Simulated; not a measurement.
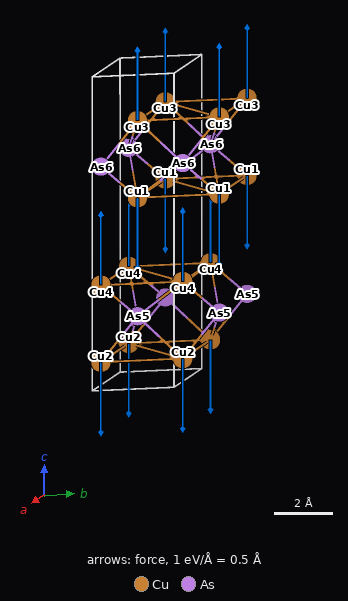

Starting geometry of solid Cu$_{2}$As (built on the 2H molybdenite_194 type) (coarse preliminary run) with the computed forces as blue arrows. The picture is a ball-and-stick view of the cell of the calculation, repeated 2 × 2 × 1 with one cell outlined, seen slightly off an axis.

Case: 2H molybdenite type (P6_3/mmc, No. 194).

The calculation used DFT PBE, scalar-relativistic, plane waves, PAW.

Input
```yaml
crystal:
  lattice:
    - [2.8890337365, 0.0, 0.0]
    - [-1.4445168683, 2.5019766082, 0.0]
    - [0.0, 0.0, 11.2371565306]
  atoms:
    - { symbol: Cu, position: [0.3333333333, 0.6666666667, 0.6275] }
    - { symbol: Cu, position: [0.6666666667, 0.3333333333, 0.1275] }
    - { symbol: Cu, position: [0.3333333333, 0.6666666667, 0.8725] }
    - { symbol: Cu, position: [0.6666666667, 0.3333333333, 0.3725] }
    - { symbol: As, position: [0.3333333333, 0.6666666667, 0.25] }
    - { symbol: As, position: [0.6666666667, 0.3333333333, 0.75] }
basis:
  ecutwfc: 420
kpoints:
  mp_grid: { grid: [6, 6, 2] }
hamiltonian:
  xc: pbe
scf:
  occupations: { method: gaussian, width: 0.1 }
  lower_state_search: "off"
output:
  forces: true
  stress: true
  eigenvalues: true
relax:
  adjacent_minimum: "off"
  f_tol: 0.04
  max_steps: 70
  cell: { stress_tol: 0.4 }
```

Run as
```bash
dft run input.yaml --threads 1 --pin off --max-ram 2560MiB --backend cpu --events-out ev --progress --plain --runs-dir out
```

Question: Is this structure relaxed? If not, where do the atoms go?

Answer: It isn't relaxed: the largest force vector, on Cu atoms, is 5.46 eV/Å. The atoms end up moving mostly along the starting forces (cosine between the two patterns 1.00). Over 8 accepted moves (10 points after the start) the energy falls by 5.816 eV per cell of the calculation. The largest force component goes from 5.5 to 0.014 eV/Å. Pressure: 52.67 GPa at the start and −0.15 GPa at the end. The line search rejected the trial step at point 8 of the run. At 1 point the geometry stayed and the basis and grid were re-selected for the new cell (energy shift of 3.0 meV per cell of the calculation at most each time). The largest moves relative to the cell, 0.56 Å, are those of Cu1, Cu2, Cu3 and Cu4. Cu1 goes along −c. As stays in place. The volume changes by +8.2 %, with a = b 2.889 → 2.919 Å (+1.0 %), c 11.237 → 11.909 Å (+6.0 %). Among the contacts that change: Cu1–Cu4 3.316 → 2.548 Å, Cu1–As6 2.163 → 2.632 Å, Cu1–Cu1 2.889 → 2.919 Å. New bonds form: Cu1–Cu4 (3.32 → 2.55 Å), Cu2–Cu3 (3.32 → 2.55 Å). Bond angles that change, for instance: Cu1–As6–Cu3 79.1° → 100.4°, Cu1–As6–Cu1 83.8° → 67.3°, Cu1–As6–Cu3 134.6° → 142.7°. The space group stays P6_3/mmc (No. 194). Cost: 71 s on 1 thread of Arm Neoverse V1, on a shared host, peak memory 0.39 GiB.
